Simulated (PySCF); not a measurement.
# C$_{4}$H$_{8}$S (SMILES CC1(C)CS1): what the fields show

The calculation's input:

```
{"job": {"kind": "uv", "xc": "CAM-B3LYP", "basis": "def2-SVPD", "ip": true}, "charge": 0, "multiplicity": 1}
C      1.437160    -0.087653    -0.162523
C     -0.071824    -0.060639    -0.188912
C     -0.693949     1.254624     0.213537
C     -0.796474    -1.307994     0.151529
S     -0.855845    -0.906030    -1.614071
H      1.803834     0.130273     0.855316
H      1.821870    -1.068576    -0.473743
H      1.852851     0.673382    -0.840045
H     -1.790401     1.206440     0.163500
H     -0.356675     2.065091    -0.450087
H     -0.397443     1.516591     1.243775
H     -0.206686    -2.193295     0.415316
H     -1.747936    -1.222848     0.688487
```

Command:

```sh
OMP_NUM_THREADS=1 python probes_run.py task.json out
```

Geometry: PBE0-D3(BJ)/def2-SVP.

Level of theory: CAM-B3LYP/def2-SVPD, SCF density, gas phase (PySCF).

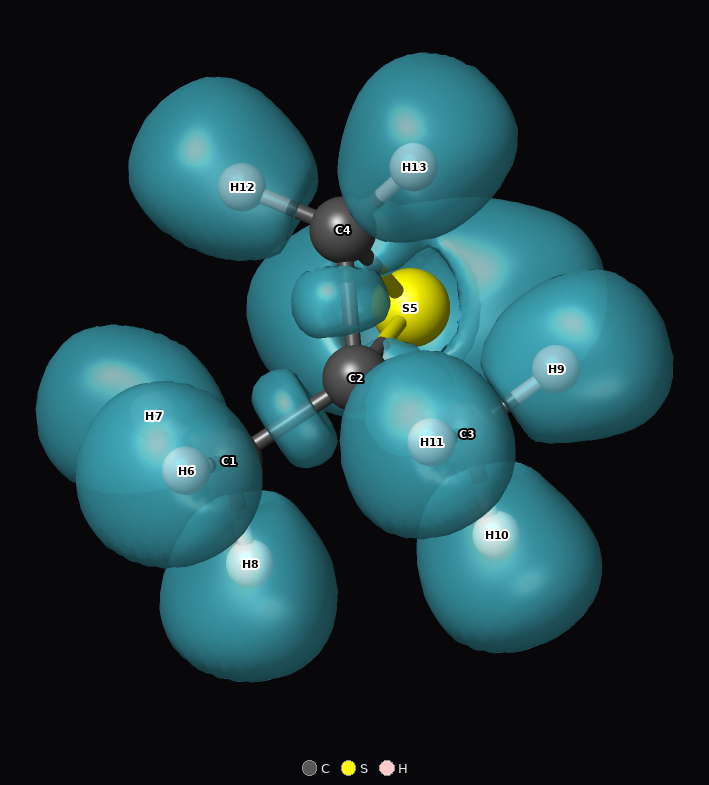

Figure 1. Isosurface of the electron localisation function at 0.75 (cyan), seen at a tilt. Only the valence region is drawn (cores and ρ < 0.01 e/Å³ removed).

Describe the localisation domains.

Answer. The ELF exceeds this value in three regions between bonded C–C atoms (shared pairs), eight regions around hydrogen nuclei and one region on S in which the atom's valence shell and bonds are merged. Along the contacts the grid gives the following. C–C (1.48 Å): the ELF peaks at about 0.95 between the atoms (localised, covalent bonding). C–S (1.81 Å): the ELF peaks at about 0.80 between the atoms; a covalent bond.

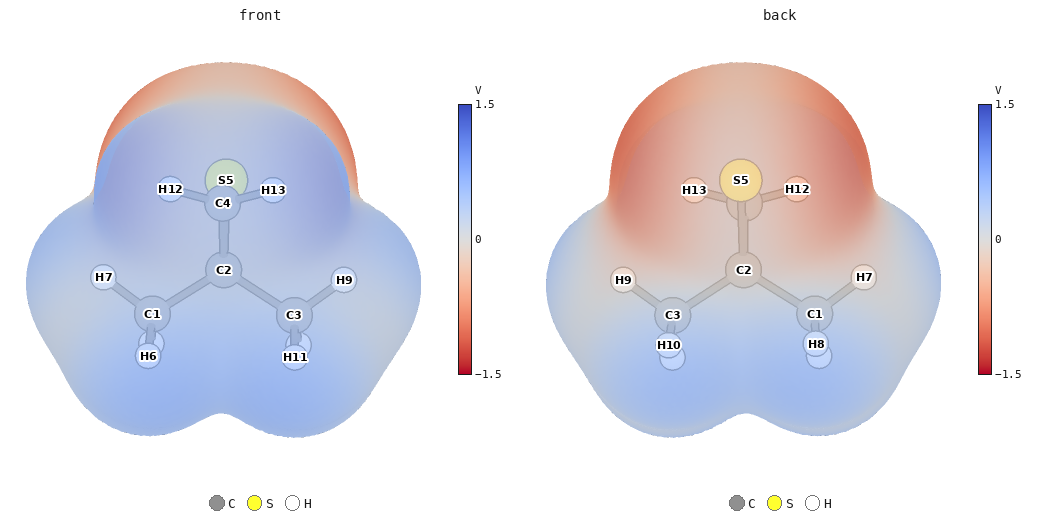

Figure 2. The electrostatic potential painted on the density surface at 0.001 e/bohr³, seen from the front and from behind; the colour scale runs from red (negative) to blue (positive).

Where is the surface potential most negative and most positive?

Answer. The most negative region (about −1.0 V, or −23 kcal/mol for a unit charge) lies over S5, the most positive (about +0.7 V, or +16 kcal/mol for a unit charge) over H12 and H13.

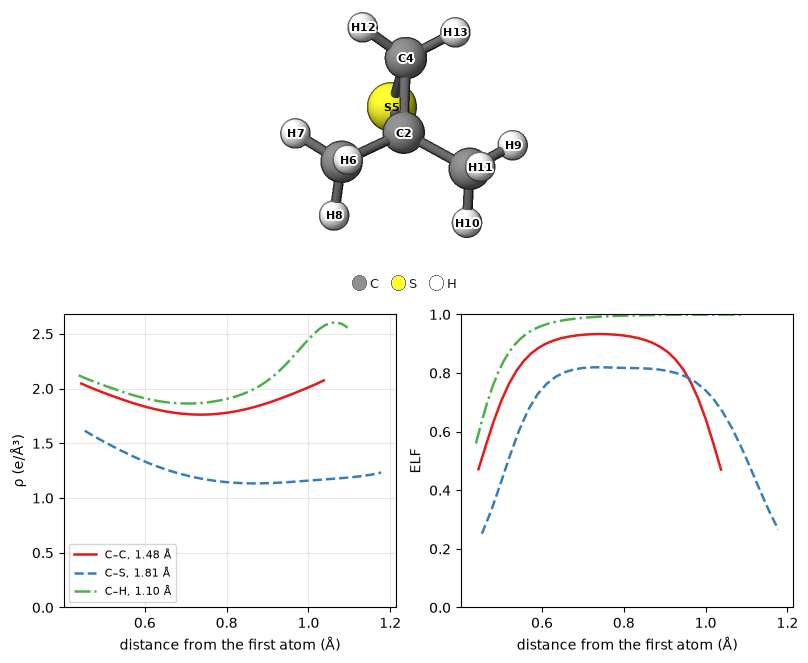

Figure 3. Electron density and electron localisation function along straight lines between neighbouring atoms. The curves leave out the atomic cores. The structure is drawn too.

Compare the contacts.

Answer. C–C (1.48 Å): ρ is about 1.8 e/Å³ halfway; the ELF peaks at about 0.95 between the atoms (a covalent bond).
C–S (1.81 Å): ρ at the midpoint is about 1.1 e/Å³; the ELF peaks at about 0.80 between the atoms (a shared electron pair).
C–H (1.10 Å): ρ is about 2 e/Å³ halfway; the ELF climbs to about 1 towards the hydrogen, as it does in any bond to H; a covalent bond by its length.

Cost: the TDDFT CAM-B3LYP/def2-SVPD run behind this (13 atoms in its input) took 34 s of wall time on one thread (processor not recorded).
